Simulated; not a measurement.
BNH$_{5}$OF: several calculations on one system

Part 1: Relaxation

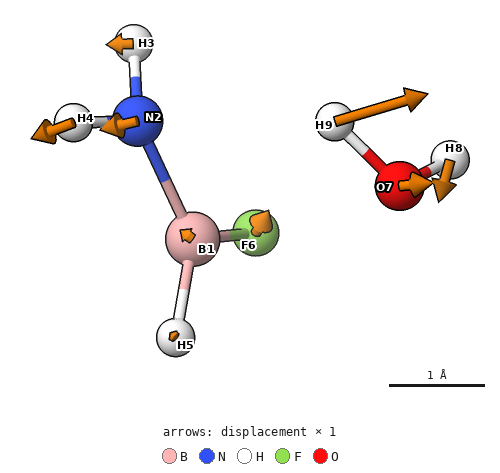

This is a relaxation of BNH5OF. The starting structure is drawn; orange arrows show the displacements, at their true length. The two geometries are superimposed by the best rigid fit.

A ball-and-stick model, seen at a tilt.

The run was meant to prepare an end point of a later path (reaction) calculation, from a guessed geometry; whether the relaxed structure still is that end point isn't judged here.

The calculation used RHF/def2-SVP. Set-up: no spin polarisation; force threshold 0.03 eV/Å; at most 50 steps.

Question: Describe the change and its energy.

Answer: Over 20 accepted moves (25 points after the start) the energy falls by 0.195 eV. The largest force component goes from 2.3 to 0.0079 eV/Å. The line search rejected the trial steps at points 2, 5, 10, 12, 17 of the run, counted from 0. H9 moves most after the best rigid fit: 1.04 Å. By element the largest moves are H 1.04 Å, N 0.45 Å, O 0.40 Å, F 0.38 Å, B 0.18 Å. Near-neighbour distances that change, for instance: B1–N2 1.473 → 1.389 Å, O7–H9 0.970 → 0.945 Å, B1–F6 1.324 → 1.338 Å, B1–H5 1.185 → 1.194 Å. Among the angles between lasting bonds that change: B1–N2–H3 120.5° → 122.8°. Cost: 42 s on 1 thread of Arm Neoverse V1, with other jobs on the host, peak memory 0.13 GiB.

Limits of the set-up: the start holds two separate molecules, 2.3 Å apart at their closest, whose relative position is a soft coordinate and is computed without a dispersion correction; Hartree-Fock leaves out electron correlation.

Part 2: Relaxation

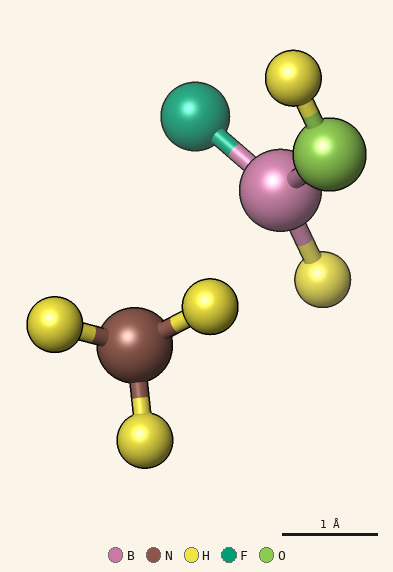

This is the input geometry for a relaxation of BNH₅OF. The picture is a ball-and-stick view, seen from a free direction.

The run was meant to prepare an end point of a later path (reaction) calculation, from a guessed geometry; whether the relaxed structure still is that end point isn't judged here.

All numbers below come from RHF/def2-SVP.

Input file:
```yaml
crystal:
  periodic: [false, false, false]
  atoms:
    - { symbol: B, position_ang: [-0.086957, 0.487506, -0.45683] }
    - { symbol: "N", position_ang: [-0.005534, -0.025384, 2.242695] }
    - { symbol: H, position_ang: [-0.767502, -0.180298, 2.879966] }
    - { symbol: H, position_ang: [0.84329, -0.279368, 2.717901] }
    - { symbol: H, position_ang: [1.026164, 0.089694, -0.590384] }
    - { symbol: F, position_ang: [-1.111391, -0.235043, -0.860807] }
    - { symbol: O, position_ang: [-0.31961, 1.766735, -0.009825] }
    - { symbol: H, position_ang: [-1.238457, 1.995985, -0.014561] }
    - { symbol: H, position_ang: [0.037797, 0.979874, 2.034645] }
basis:
  gaussian: { orbitals: def2-SVP }
hamiltonian:
  xc: hf
relax:
  f_tol: 0.03
  max_steps: 50
```

Launched with:
```bash
dft run input.yaml --threads 1 --pin off --max-ram 2048MiB --backend cpu --events-out ev --progress --plain --runs-dir out
```

Predict the outcome.

The atom that moves furthest after the best rigid fit is H4 (0.92 Å). Largest moves by element: H 0.92 Å, F 0.67 Å, B 0.61 Å, N 0.45 Å, O 0.23 Å. Some distances before and after: B1–N2 2.749 → 1.734 Å, B1–F6 1.317 → 1.382 Å, B1–O7 1.375 → 1.402 Å, B1–H5 1.190 → 1.216 Å. New bonds form, among them: B1–N2 (2.75 → 1.73 Å). Among the angles between lasting bonds that change: H5–B1–F6 120.7° → 115.0°, F6–B1–O7 118.6° → 114.3°, H5–B1–O7 120.4° → 116.2°. After 22 accepted moves (24 points after the start) the energy has fallen by 23.1 kJ/mol. Largest force component: 1.1 eV/Å at the start, 0.012 eV/Å at the end. The line search rejected the trial steps at points 2, 18 of the run, counted from 0. The forces were under the threshold at step 14 (counted from 0), but the run went on from there.

The structure at the end:

```xyz
9

B    -0.0550    0.5000    0.1503
N     0.0529    0.1906    1.8535
H    -0.8562    0.2697    2.2816
H     0.4148   -0.7315    2.0353
H     1.0898    0.3218   -0.2197
F    -0.9560   -0.4694   -0.2473
O    -0.5393    1.8124    0.0516
H    -1.4360    1.8361   -0.2411
H     0.6628    0.8699    2.2785
```

The end point in the same view:

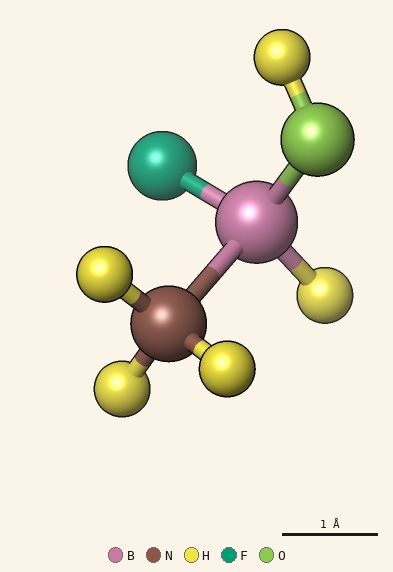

Limits of the set-up: the start holds two separate molecules, 2.2 Å apart at their closest, whose relative position is a soft coordinate and is computed without a dispersion correction; Hartree-Fock leaves out electron correlation.

Part 3: Path

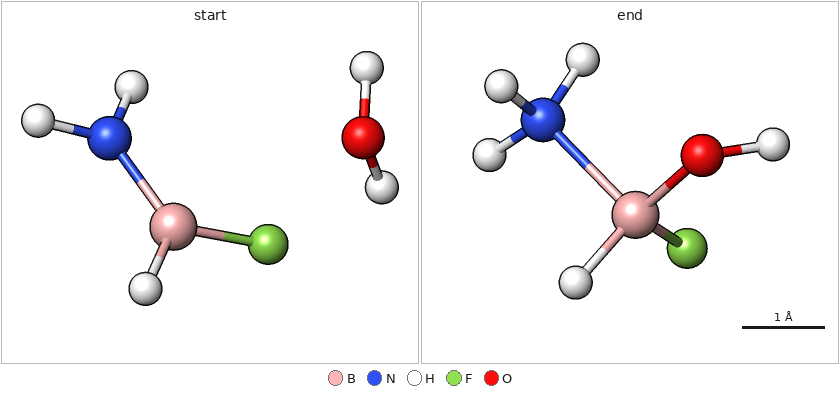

The two relaxed end points of a path for BNH₅OF, made up at the start of BNH3F and H$_{2}$O. The picture is a ball-and-stick view, seen at a tilt.

Theory: RHF/def2-SVP.

Set-up: 5 movable images; climbing image; force threshold 0.03 eV/Å; iteration limit 60.

Start:
```xyz
9

B     0.0926   -0.3173    0.4292
N     0.2021   -0.7306    1.7511
H    -0.5905   -0.8586    2.3465
H     1.0815   -0.9177    2.1833
H     1.0423   -0.1924   -0.2839
F    -1.1263   -0.0848   -0.0722
O    -0.4425    2.7346    0.4339
H    -0.9999    2.2027   -0.1152
H    -0.8816    2.7638    1.2701
```

End:
```xyz
9

B    -0.0399    0.5320    0.1532
N     0.0549    0.1763    1.8482
H    -0.8658    0.1797    2.2583
H     0.4754   -0.7246    2.0096
H     1.1215    0.4439   -0.1966
F    -0.8643   -0.4831   -0.2936
O    -0.6110    1.8109    0.0841
H    -1.5012    1.7832   -0.2275
H     0.6082    0.8814    2.3070
```

> What barrier does the band find between them, and by what path?

The energy climbs by 1.15 eV to image 3 and then falls by 1.58 eV, so the end point sits at −0.42 eV. Breaking: O7–H9 (0.94 → 1.17 at the top → 2.70 Å). Forming: B1–O7 (3.10 → 1.59 at the top → 1.40 Å), N2–H9 (3.69 → 1.33 at the top → 1.01 Å). The band converged in 13 iterations. The largest component of the band force went from 11 to 0.026 eV/Å. The climbing image converged on the top of the path. Its vibrational analysis gives one imaginary mode (1784i cm⁻¹), as a transition state must have.

Energies of the converged images:

| image | path (Å) | E (eV) |
| --- | --- | --- |
| 0 | 0.00 | 0.000 |
| 1 | 0.85 | 0.014 |
| 2 | 1.71 | 0.207 |
| 3 | 2.56 | 1.154 |
| 4 | 3.39 | -0.324 |
| 5 | 4.23 | -0.397 |
| 6 | 5.07 | -0.425 |

The geometry at the top of the path:

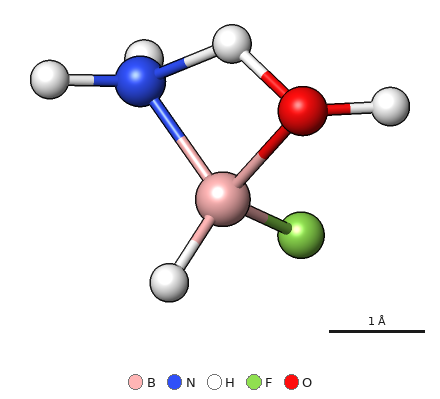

Limits of the set-up: the start holds two separate molecules, 2.3 Å apart at their closest, whose relative position is a soft coordinate and is computed without a dispersion correction; Hartree-Fock leaves out electron correlation.

Cost: 77 s on 1 thread of Arm Neoverse V1 (shared host), peak memory 0.14 GiB.
